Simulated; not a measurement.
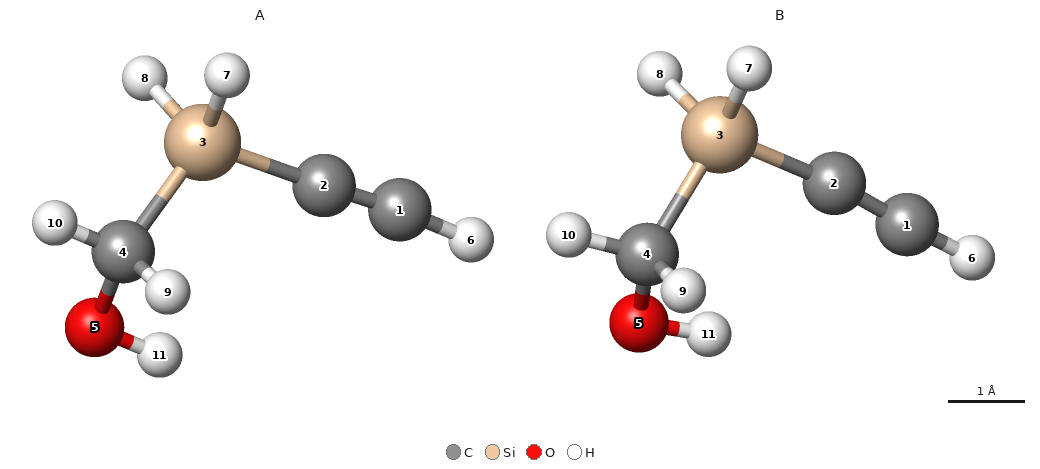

Two geometries of C$_{3}$H$_{6}$OSi, drawn at one scale. One is the start of a relaxation, the other its converged end. A ball-and-stick model, seen from a free direction.

Level of theory: UKS PBE-D4/6-31G*. (collinear spin; force threshold 0.02 eV/Å; at most 50 steps)

Which one is relaxed?

Answer. Structure B is the relaxed one. The run was meant to prepare an end point of a later path (hydrogen shift) calculation, from a guessed geometry; whether the relaxed structure still is that end point isn't judged here. After 8 geometry steps the energy has fallen by 0.661 eV. The largest force component goes from 7 to 0.012 eV/Å. The atom that moves furthest after the best rigid fit is H11 (0.47 Å). Largest moves by element: H 0.47 Å, O 0.34 Å, C 0.26 Å, Si 0.15 Å. Some distances before and after: C1–C2 1.151 → 1.227 Å, C4–O5 1.500 → 1.433 Å, C4–H10 1.042 → 1.104 Å, C1–H6 1.125 → 1.076 Å. Bond angles that change, for instance: C2–Si3–C4 112.7° → 104.3°, C4–Si3–H7 105.7° → 113.3°, H9–C4–H10 114.2° → 106.7°.

Cost: the PBE-D4/6-31G* relaxation behind this (11 atoms in its input) needed 23 s of wall time on 2 threads of Arm Neoverse V2, with a peak memory of 0.16 GiB. The host was shared, so the time is rough. The program was a development build.
